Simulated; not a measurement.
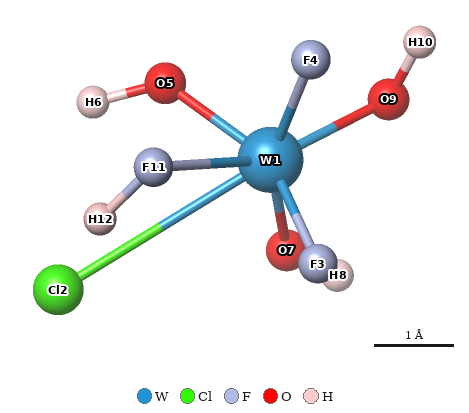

Fig. 1: The starting structure (ball-and-stick view, seen at a tilt; atoms are numbered from 1 in the order of the input). Sticks mark near contacts. Bond lengths as drawn: Cl–W 3.16 Å, F–H 1.03 Å, F–W 1.84 to 2.18 Å, H–O 0.95 to 0.96 Å and O–W 1.81 to 1.86 Å.

## Molecular dynamics, with input and output: WH4ClO3F3 (part 1 of 5)

The run: molecular dynamics of WH4ClO3F3. Method and program: RHF/def2-SVP.

It belongs to a series of runs on one base structure; here: dynamics from the highest image of the converged band. Figures and captions count atoms from 1; the log counts them from 0 in places.

## Input
```yaml
crystal:
  periodic: [false, false, false]
  atoms:
    - { symbol: W, position_ang: [0.292173, 0.122895, -0.081675] }
    - { symbol: Cl, position_ang: [-0.453276, -0.48812, 2.930436] }
    - { symbol: F, position_ang: [2.041966, -0.063387, 0.454857] }
    - { symbol: F, position_ang: [0.735762, 1.7679, -0.841994] }
    - { symbol: O, position_ang: [-1.445249, 0.510727, 0.256644] }
    - { symbol: H, position_ang: [-1.917481, 0.457524, 1.087023] }
    - { symbol: O, position_ang: [0.121056, -1.675985, 0.006988] }
    - { symbol: H, position_ang: [0.252083, -2.466463, -0.499165] }
    - { symbol: O, position_ang: [0.242916, -0.248061, -1.903376] }
    - { symbol: H, position_ang: [0.389643, 0.488068, -2.487312] }
    - { symbol: F, position_ang: [0.522938, 1.520507, 1.581527] }
    - { symbol: H, position_ang: [0.214167, 0.930297, 2.368847] }
basis:
  gaussian: { orbitals: def2-SVP }
hamiltonian:
  xc: hf
md:
  timestep: 0.5
  n_steps: 200
  ensemble: nve
  temperature: 300.0
  initial_velocities: maxwell_boltzmann
  seed: 9664
```

Launched with:
```bash
dft run input.yaml --threads 4 --pin off --max-ram 5120MiB --backend cpu --events-out ev --progress --plain --runs-dir out
```

## The program's output
```
Engine: dft, aarch64-unknown-linux-gnu
Functional definition: HF
  exchange = exact_x
  correlation = 0
1588 factors; integrals over basis functions are off by at most 2.7e-4 eV
mean field evaluation 1: about -28578.4120 eV, gradient 8.0e1 eV
mean field evaluation 2: about -28578.6860 eV, gradient 8.1e1 eV
mean field evaluation 4: about -28590.3427 eV, gradient 7.1e0 eV
mean field evaluation 8: about -28590.4953 eV, gradient 8.8e-1 eV
mean field -28590.49809600 eV, -1050.6814256924 hartree, gradient 7.6e-5 eV, S^2 0.000000; 0 other end points of the search recorded, 0 dependent functions left out
the calculation of the forces begins
reference -28590.49809600 eV, -1050.6814256924 hartree; 43, 43 occupied and 111, 111 virtual orbitals, 1588 factors
md step     0: t =     0.00 fs  T =   300.0 K  F+E_penalty+E_count = -28590.49809600 eV  E_kin = 0.387780 eV  conserved = -28590.11031600 eV  (45 SCF iters)
these checks for a lower state are left out or cut short: starts, cluster_reference, orbital_swaps, neighbouring_geometries, increment
1588 factors; integrals over basis functions are off by at most 2.7e-4 eV
mean field evaluation 16: about -28590.0109 eV, gradient 2.0e-2 eV
mean field -28590.49523341 eV, -1050.6813204941 hartree, gradient 2.3e-5 eV, S^2 0.000000; 0 other end points of the search recorded, 0 dependent functions left out
the calculation of the forces begins
reference -28590.49523341 eV, -1050.6813204941 hartree; 43, 43 occupied and 111, 111 virtual orbitals, 1588 factors
md step     1: t =     0.50 fs  T =   297.8 K  F+E_penalty+E_count = -28590.49523341 eV  E_kin = 0.384979 eV  conserved = -28590.11025460 eV  (45 SCF iters)
[... from here on the SCF iterations and repeated set-up lines of each step are left out, up to the last step ...]
md step     2: t =     1.00 fs  T =   292.1 K  F+E_penalty+E_count = -28590.48764702 eV  E_kin = 0.377563 eV  conserved = -28590.11008386 eV  (45 SCF iters)
md step     3: t =     1.50 fs  T =   284.8 K  F+E_penalty+E_count = -28590.47798879 eV  E_kin = 0.368087 eV  conserved = -28590.10990182 eV  (44 SCF iters)
md step     4: t =     2.00 fs  T =   277.9 K  F+E_penalty+E_count = -28590.46906130 eV  E_kin = 0.359241 eV  conserved = -28590.10982071 eV  (45 SCF iters)
md step     5: t =     2.50 fs  T =   272.5 K  F+E_penalty+E_count = -28590.46211782 eV  E_kin = 0.352233 eV  conserved = -28590.10988451 eV  (45 SCF iters)
md step     6: t =     3.00 fs  T =   267.8 K  F+E_penalty+E_count = -28590.45619937 eV  E_kin = 0.346164 eV  conserved = -28590.11003529 eV  (45 SCF iters)
md step     7: t =     3.50 fs  T =   262.1 K  F+E_penalty+E_count = -28590.44899564 eV  E_kin = 0.338833 eV  conserved = -28590.11016230 eV  (45 SCF iters)
md step     8: t =     4.00 fs  T =   254.0 K  F+E_penalty+E_count = -28590.43851917 eV  E_kin = 0.328336 eV  conserved = -28590.11018292 eV  (45 SCF iters)
md step     9: t =     4.50 fs  T =   243.2 K  F+E_penalty+E_count = -28590.42438985 eV  E_kin = 0.314302 eV  conserved = -28590.11008736 eV  (45 SCF iters)
md step    10: t =     5.00 fs  T =   230.6 K  F+E_penalty+E_count = -28590.40802565 eV  E_kin = 0.298097 eV  conserved = -28590.10992880 eV  (45 SCF iters)
md step    11: t =     5.50 fs  T =   218.2 K  F+E_penalty+E_count = -28590.39184073 eV  E_kin = 0.282053 eV  conserved = -28590.10978733 eV  (45 SCF iters)
md step    12: t =     6.00 fs  T =   207.5 K  F+E_penalty+E_count = -28590.37800784 eV  E_kin = 0.268279 eV  conserved = -28590.10972890 eV  (45 SCF iters)
md step    13: t =     6.50 fs  T =   199.3 K  F+E_penalty+E_count = -28590.36741332 eV  E_kin = 0.257634 eV  conserved = -28590.10977961 eV  (45 SCF iters)
md step    14: t =     7.00 fs  T =   192.9 K  F+E_penalty+E_count = -28590.35925963 eV  E_kin = 0.249349 eV  conserved = -28590.10991081 eV  (46 SCF iters)
md step    15: t =     7.50 fs  T =   186.8 K  F+E_penalty+E_count = -28590.35152509 eV  E_kin = 0.241477 eV  conserved = -28590.11004824 eV  (46 SCF iters)
md step    16: t =     8.00 fs  T =   179.5 K  F+E_penalty+E_count = -28590.34212445 eV  E_kin = 0.232019 eV  conserved = -28590.11010568 eV  (46 SCF iters)
md step    17: t =     8.50 fs  T =   170.4 K  F+E_penalty+E_count = -28590.33023030 eV  E_kin = 0.220195 eV  conserved = -28590.11003538 eV  (45 SCF iters)
md step    18: t =     9.00 fs  T =   160.2 K  F+E_penalty+E_count = -28590.31697841 eV  E_kin = 0.207110 eV  conserved = -28590.10986842 eV  (45 SCF iters)
md step    19: t =     9.50 fs  T =   151.1 K  F+E_penalty+E_count = -28590.30496330 eV  E_kin = 0.195256 eV  conserved = -28590.10970734 eV  (73 SCF iters)
md step    20: t =    10.00 fs  T =   144.7 K  F+E_penalty+E_count = -28590.29666448 eV  E_kin = 0.187005 eV  conserved = -28590.10965954 eV  (45 SCF iters)
md step    21: t =    10.50 fs  T =   141.6 K  F+E_penalty+E_count = -28590.29282749 eV  E_kin = 0.183073 eV  conserved = -28590.10975440 eV  (45 SCF iters)
md step    22: t =    11.00 fs  T =   140.9 K  F+E_penalty+E_count = -28590.29201627 eV  E_kin = 0.182094 eV  conserved = -28590.10992229 eV  (46 SCF iters)
md step    23: t =    11.50 fs  T =   140.5 K  F+E_penalty+E_count = -28590.29165263 eV  E_kin = 0.181600 eV  conserved = -28590.11005267 eV  (45 SCF iters)
md step    24: t =    12.00 fs  T =   139.0 K  F+E_penalty+E_count = -28590.28969311 eV  E_kin = 0.179620 eV  conserved = -28590.11007352 eV  (44 SCF iters)
md step    25: t =    12.50 fs  T =   136.0 K  F+E_penalty+E_count = -28590.28576356 eV  E_kin = 0.175779 eV  conserved = -28590.10998475 eV  (46 SCF iters)
md step    26: t =    13.00 fs  T =   132.6 K  F+E_penalty+E_count = -28590.28119082 eV  E_kin = 0.171346 eV  conserved = -28590.10984435 eV  (45 SCF iters)
md step    27: t =    13.50 fs  T =   130.3 K  F+E_penalty+E_count = -28590.27812590 eV  E_kin = 0.168397 eV  conserved = -28590.10972924 eV  (45 SCF iters)
md step    28: t =    14.00 fs  T =   130.5 K  F+E_penalty+E_count = -28590.27833832 eV  E_kin = 0.168638 eV  conserved = -28590.10970078 eV  (46 SCF iters)
md step    29: t =    14.50 fs  T =   133.4 K  F+E_penalty+E_count = -28590.28225271 eV  E_kin = 0.172474 eV  conserved = -28590.10977840 eV  (45 SCF iters)
md step    30: t =    15.00 fs  T =   138.3 K  F+E_penalty+E_count = -28590.28864991 eV  E_kin = 0.178721 eV  conserved = -28590.10992867 eV  (45 SCF iters)
md step    31: t =    15.50 fs  T =   143.2 K  F+E_penalty+E_count = -28590.29520253 eV  E_kin = 0.185128 eV  conserved = -28590.11007496 eV  (45 SCF iters)
md step    32: t =    16.00 fs  T =   146.6 K  F+E_penalty+E_count = -28590.29966780 eV  E_kin = 0.189533 eV  conserved = -28590.11013443 eV  (45 SCF iters)
md step    33: t =    16.50 fs  T =   147.8 K  F+E_penalty+E_count = -28590.30116332 eV  E_kin = 0.191096 eV  conserved = -28590.11006690 eV  (45 SCF iters)
md step    34: t =    17.00 fs  T =   147.6 K  F+E_penalty+E_count = -28590.30075311 eV  E_kin = 0.190841 eV  conserved = -28590.10991200 eV  (45 SCF iters)
md step    35: t =    17.50 fs  T =   147.8 K  F+E_penalty+E_count = -28590.30081461 eV  E_kin = 0.191040 eV  conserved = -28590.10977459 eV  (44 SCF iters)
md step    36: t =    18.00 fs  T =   149.8 K  F+E_penalty+E_count = -28590.30344389 eV  E_kin = 0.193691 eV  conserved = -28590.10975251 eV  (44 SCF iters)
md step    37: t =    18.50 fs  T =   154.0 K  F+E_penalty+E_count = -28590.30898372 eV  E_kin = 0.199122 eV  conserved = -28590.10986143 eV  (44 SCF iters)
md step    38: t =    19.00 fs  T =   159.2 K  F+E_penalty+E_count = -28590.31578370 eV  E_kin = 0.205759 eV  conserved = -28590.11002489 eV  (44 SCF iters)
md step    39: t =    19.50 fs  T =   163.4 K  F+E_penalty+E_count = -28590.32133392 eV  E_kin = 0.211195 eV  conserved = -28590.11013897 eV  (44 SCF iters)
md step    40: t =    20.00 fs  T =   165.3 K  F+E_penalty+E_count = -28590.32384756 eV  E_kin = 0.213705 eV  conserved = -28590.11014250 eV  (44 SCF iters)
md step    41: t =    20.50 fs  T =   164.9 K  F+E_penalty+E_count = -28590.32322174 eV  E_kin = 0.213178 eV  conserved = -28590.11004357 eV  (44 SCF iters)
md step    42: t =    21.00 fs  T =   163.3 K  F+E_penalty+E_count = -28590.32094772 eV  E_kin = 0.211048 eV  conserved = -28590.10989962 eV  (44 SCF iters)
md step    43: t =    21.50 fs  T =   162.0 K  F+E_penalty+E_count = -28590.31923384 eV  E_kin = 0.209451 eV  conserved = -28590.10978239 eV  (44 SCF iters)
md step    44: t =    22.00 fs  T =   162.6 K  F+E_penalty+E_count = -28590.31988108 eV  E_kin = 0.210134 eV  conserved = -28590.10974700 eV  (44 SCF iters)
md step    45: t =    22.50 fs  T =   165.3 K  F+E_penalty+E_count = -28590.32341917 eV  E_kin = 0.213610 eV  conserved = -28590.10980924 eV  (43 SCF iters)
md step    46: t =    23.00 fs  T =   169.4 K  F+E_penalty+E_count = -28590.32887100 eV  E_kin = 0.218936 eV  conserved = -28590.10993507 eV  (45 SCF iters)
md step    47: t =    23.50 fs  T =   173.5 K  F+E_penalty+E_count = -28590.33429843 eV  E_kin = 0.224247 eV  conserved = -28590.11005146 eV  (45 SCF iters)
md step    48: t =    24.00 fs  T =   176.3 K  F+E_penalty+E_count = -28590.33794895 eV  E_kin = 0.227870 eV  conserved = -28590.11007917 eV  (44 SCF iters)
md step    49: t =    24.50 fs  T =   177.5 K  F+E_penalty+E_count = -28590.33945595 eV  E_kin = 0.229471 eV  conserved = -28590.10998484 eV  (44 SCF iters)
md step    50: t =    25.00 fs  T =   178.3 K  F+E_penalty+E_count = -28590.34032996 eV  E_kin = 0.230518 eV  conserved = -28590.10981245 eV  (44 SCF iters)
md step    51: t =    25.50 fs  T =   180.7 K  F+E_penalty+E_count = -28590.34326305 eV  E_kin = 0.233595 eV  conserved = -28590.10966806 eV  (44 SCF iters)
md step    52: t =    26.00 fs  T =   186.3 K  F+E_penalty+E_count = -28590.35052449 eV  E_kin = 0.240875 eV  conserved = -28590.10964922 eV  (72 SCF iters)
md step    53: t =    26.50 fs  T =   195.5 K  F+E_penalty+E_count = -28590.36250257 eV  E_kin = 0.252728 eV  conserved = -28590.10977483 eV  (44 SCF iters)
md step    54: t =    27.00 fs  T =   206.9 K  F+E_penalty+E_count = -28590.37741934 eV  E_kin = 0.267438 eV  conserved = -28590.10998100 eV  (44 SCF iters)
md step    55: t =    27.50 fs  T =   218.3 K  F+E_penalty+E_count = -28590.39229669 eV  E_kin = 0.282117 eV  conserved = -28590.11018013 eV  (44 SCF iters)
md step    56: t =    28.00 fs  T =   227.4 K  F+E_penalty+E_count = -28590.40431250 eV  E_kin = 0.293990 eV  conserved = -28590.11032272 eV  (44 SCF iters)
md step    57: t =    28.50 fs  T =   233.0 K  F+E_penalty+E_count = -28590.41162354 eV  E_kin = 0.301214 eV  conserved = -28590.11040972 eV  (45 SCF iters)
md step    58: t =    29.00 fs  T =   234.4 K  F+E_penalty+E_count = -28590.41341899 eV  E_kin = 0.302957 eV  conserved = -28590.11046207 eV  (44 SCF iters)
md step    59: t =    29.50 fs  T =   231.4 K  F+E_penalty+E_count = -28590.40962047 eV  E_kin = 0.299140 eV  conserved = -28590.11048086 eV  (44 SCF iters)
md step    60: t =    30.00 fs  T =   224.6 K  F+E_penalty+E_count = -28590.40081091 eV  E_kin = 0.290380 eV  conserved = -28590.11043086 eV  (44 SCF iters)
md step    61: t =    30.50 fs  T =   215.4 K  F+E_penalty+E_count = -28590.38865857 eV  E_kin = 0.278398 eV  conserved = -28590.11026032 eV  (44 SCF iters)
md step    62: t =    31.00 fs  T =   206.2 K  F+E_penalty+E_count = -28590.37654100 eV  E_kin = 0.266582 eV  conserved = -28590.10995886 eV  (44 SCF iters)
md step    63: t =    31.50 fs  T =   201.1 K  F+E_penalty+E_count = -28590.36956589 eV  E_kin = 0.259957 eV  conserved = -28590.10960931 eV  (44 SCF iters)
md step    64: t =    32.00 fs  T =   204.2 K  F+E_penalty+E_count = -28590.37328643 eV  E_kin = 0.263914 eV  conserved = -28590.10937226 eV  (44 SCF iters)
md step    65: t =    32.50 fs  T =   218.1 K  F+E_penalty+E_count = -28590.39136473 eV  E_kin = 0.281977 eV  conserved = -28590.10938822 eV  (43 SCF iters)
md step    66: t =    33.00 fs  T =   242.8 K  F+E_penalty+E_count = -28590.42355451 eV  E_kin = 0.313876 eV  conserved = -28590.10967851 eV  (43 SCF iters)
md step    67: t =    33.50 fs  T =   274.8 K  F+E_penalty+E_count = -28590.46537650 eV  E_kin = 0.355237 eV  conserved = -28590.11013972 eV  (43 SCF iters)
md step    68: t =    34.00 fs  T =   308.7 K  F+E_penalty+E_count = -28590.50961062 eV  E_kin = 0.398994 eV  conserved = -28590.11061676 eV  (43 SCF iters)
md step    69: t =    34.50 fs  T =   338.6 K  F+E_penalty+E_count = -28590.54863267 eV  E_kin = 0.437663 eV  conserved = -28590.11096935 eV  (43 SCF iters)
md step    70: t =    35.00 fs  T =   360.1 K  F+E_penalty+E_count = -28590.57661279 eV  E_kin = 0.465503 eV  conserved = -28590.11110995 eV  (43 SCF iters)
md step    71: t =    35.50 fs  T =   371.3 K  F+E_penalty+E_count = -28590.59101051 eV  E_kin = 0.480003 eV  conserved = -28590.11100772 eV  (43 SCF iters)
md step    72: t =    36.00 fs  T =   373.2 K  F+E_penalty+E_count = -28590.59317350 eV  E_kin = 0.482430 eV  conserved = -28590.11074333 eV  (43 SCF iters)
md step    73: t =    36.50 fs  T =   369.3 K  F+E_penalty+E_count = -28590.58766373 eV  E_kin = 0.477353 eV  conserved = -28590.11031068 eV  (42 SCF iters)
md step    74: t =    37.00 fs  T =   364.7 K  F+E_penalty+E_count = -28590.58123037 eV  E_kin = 0.471370 eV  conserved = -28590.10986032 eV  (43 SCF iters)
md step    75: t =    37.50 fs  T =   364.7 K  F+E_penalty+E_count = -28590.58099191 eV  E_kin = 0.471451 eV  conserved = -28590.10954065 eV  (43 SCF iters)
md step    76: t =    38.00 fs  T =   373.9 K  F+E_penalty+E_count = -28590.59262151 eV  E_kin = 0.483277 eV  conserved = -28590.10934453 eV  (43 SCF iters)
md step    77: t =    38.50 fs  T =   394.5 K  F+E_penalty+E_count = -28590.61926738 eV  E_kin = 0.509899 eV  conserved = -28590.10936788 eV  (43 SCF iters)
md step    78: t =    39.00 fs  T =   426.2 K  F+E_penalty+E_count = -28590.66058534 eV  E_kin = 0.550969 eV  conserved = -28590.10961654 eV  (42 SCF iters)
md step    79: t =    39.50 fs  T =   466.3 K  F+E_penalty+E_count = -28590.71273901 eV  E_kin = 0.602689 eV  conserved = -28590.11005001 eV  (43 SCF iters)
md step    80: t =    40.00 fs  T =   509.5 K  F+E_penalty+E_count = -28590.76911390 eV  E_kin = 0.658522 eV  conserved = -28590.11059223 eV  (43 SCF iters)
md step    81: t =    40.50 fs  T =   549.6 K  F+E_penalty+E_count = -28590.82158944 eV  E_kin = 0.710439 eV  conserved = -28590.11115000 eV  (43 SCF iters)
md step    82: t =    41.00 fs  T =   580.6 K  F+E_penalty+E_count = -28590.86208540 eV  E_kin = 0.750473 eV  conserved = -28590.11161268 eV  (43 SCF iters)
md step    83: t =    41.50 fs  T =   597.6 K  F+E_penalty+E_count = -28590.88435241 eV  E_kin = 0.772522 eV  conserved = -28590.11183012 eV  (43 SCF iters)
md step    84: t =    42.00 fs  T =   599.3 K  F+E_penalty+E_count = -28590.88626309 eV  E_kin = 0.774646 eV  conserved = -28590.11161712 eV  (42 SCF iters)
md step    85: t =    42.50 fs  T =   589.1 K  F+E_penalty+E_count = -28590.87236938 eV  E_kin = 0.761483 eV  conserved = -28590.11088613 eV  (43 SCF iters)
md step    86: t =    43.00 fs  T =   576.3 K  F+E_penalty+E_count = -28590.85475669 eV  E_kin = 0.744889 eV  conserved = -28590.10986759 eV  (69 SCF iters)
md step    87: t =    43.50 fs  T =   572.6 K  F+E_penalty+E_count = -28590.84921763 eV  E_kin = 0.740079 eV  conserved = -28590.10913866 eV  (43 SCF iters)
md step    88: t =    44.00 fs  T =   586.0 K  F+E_penalty+E_count = -28590.86671658 eV  E_kin = 0.757492 eV  conserved = -28590.10922409 eV  (43 SCF iters)
md step    89: t =    44.50 fs  T =   615.7 K  F+E_penalty+E_count = -28590.90591628 eV  E_kin = 0.795819 eV  conserved = -28590.11009734 eV  (43 SCF iters)
md step    90: t =    45.00 fs  T =   651.7 K  F+E_penalty+E_count = -28590.95361447 eV  E_kin = 0.842421 eV  conserved = -28590.11119330 eV  (43 SCF iters)
md step    91: t =    45.50 fs  T =   681.6 K  F+E_penalty+E_count = -28590.99289508 eV  E_kin = 0.880973 eV  conserved = -28590.11192174 eV  (43 SCF iters)
md step    92: t =    46.00 fs  T =   696.2 K  F+E_penalty+E_count = -28591.01191613 eV  E_kin = 0.899849 eV  conserved = -28590.11206742 eV  (42 SCF iters)
md step    93: t =    46.50 fs  T =   693.0 K  F+E_penalty+E_count = -28591.00750353 eV  E_kin = 0.895739 eV  conserved = -28590.11176473 eV  (43 SCF iters)
md step    94: t =    47.00 fs  T =   674.8 K  F+E_penalty+E_count = -28590.98355572 eV  E_kin = 0.872301 eV  conserved = -28590.11125466 eV  (43 SCF iters)
md step    95: t =    47.50 fs  T =   647.4 K  F+E_penalty+E_count = -28590.94759233 eV  E_kin = 0.836883 eV  conserved = -28590.11070952 eV  (43 SCF iters)
md step    96: t =    48.00 fs  T =   617.3 K  F+E_penalty+E_count = -28590.90810663 eV  E_kin = 0.797909 eV  conserved = -28590.11019801 eV  (43 SCF iters)
md step    97: t =    48.50 fs  T =   590.7 K  F+E_penalty+E_count = -28590.87330912 eV  E_kin = 0.763556 eV  conserved = -28590.10975296 eV  (42 SCF iters)
md step    98: t =    49.00 fs  T =   573.2 K  F+E_penalty+E_count = -28590.85039179 eV  E_kin = 0.740951 eV  conserved = -28590.10944120 eV  (43 SCF iters)
md step    99: t =    49.50 fs  T =   568.6 K  F+E_penalty+E_count = -28590.84434041 eV  E_kin = 0.734968 eV  conserved = -28590.10937192 eV  (43 SCF iters)
md step   100: t =    50.00 fs  T =   577.6 K  F+E_penalty+E_count = -28590.85622088 eV  E_kin = 0.746589 eV  conserved = -28590.10963178 eV  (42 SCF iters)
md step   101: t =    50.50 fs  T =   597.0 K  F+E_penalty+E_count = -28590.88189894 eV  E_kin = 0.771690 eV  conserved = -28590.11020938 eV  (43 SCF iters)
md step   102: t =    51.00 fs  T =   619.9 K  F+E_penalty+E_count = -28590.91231324 eV  E_kin = 0.801340 eV  conserved = -28590.11097363 eV  (42 SCF iters)
md step   103: t =    51.50 fs  T =   637.4 K  F+E_penalty+E_count = -28590.93562776 eV  E_kin = 0.823922 eV  conserved = -28590.11170619 eV  (43 SCF iters)
md step   104: t =    52.00 fs  T =   641.0 K  F+E_penalty+E_count = -28590.94076299 eV  E_kin = 0.828621 eV  conserved = -28590.11214197 eV  (42 SCF iters)
md step   105: t =    52.50 fs  T =   626.3 K  F+E_penalty+E_count = -28590.92157959 eV  E_kin = 0.809556 eV  conserved = -28590.11202396 eV  (43 SCF iters)
md step   106: t =    53.00 fs  T =   595.3 K  F+E_penalty+E_count = -28590.88072865 eV  E_kin = 0.769502 eV  conserved = -28590.11122665 eV  (43 SCF iters)
md step   107: t =    53.50 fs  T =   558.0 K  F+E_penalty+E_count = -28590.83117576 eV  E_kin = 0.721217 eV  conserved = -28590.10995846 eV  (43 SCF iters)
md step   108: t =    54.00 fs  T =   529.0 K  F+E_penalty+E_count = -28590.79259482 eV  E_kin = 0.683761 eV  conserved = -28590.10883359 eV  (42 SCF iters)
md step   109: t =    54.50 fs  T =   521.0 K  F+E_penalty+E_count = -28590.78201369 eV  E_kin = 0.673465 eV  conserved = -28590.10854879 eV  (43 SCF iters)
md step   110: t =    55.00 fs  T =   537.2 K  F+E_penalty+E_count = -28590.80366061 eV  E_kin = 0.694355 eV  conserved = -28590.10930575 eV  (42 SCF iters)
md step   111: t =    55.50 fs  T =   569.0 K  F+E_penalty+E_count = -28590.84612441 eV  E_kin = 0.735526 eV  conserved = -28590.11059869 eV  (42 SCF iters)
md step   112: t =    56.00 fs  T =   601.9 K  F+E_penalty+E_count = -28590.88970606 eV  E_kin = 0.778057 eV  conserved = -28590.11164933 eV  (43 SCF iters)
md step   113: t =    56.50 fs  T =   623.5 K  F+E_penalty+E_count = -28590.91790296 eV  E_kin = 0.805911 eV  conserved = -28590.11199177 eV  (43 SCF iters)
```

Cost: a run of the calculation behind this (12 atoms in its input) took 7.3 min on 4 threads of Arm Neoverse V1, with a peak memory of 0.48 GiB. The host was shared with other jobs. The program was a development build.
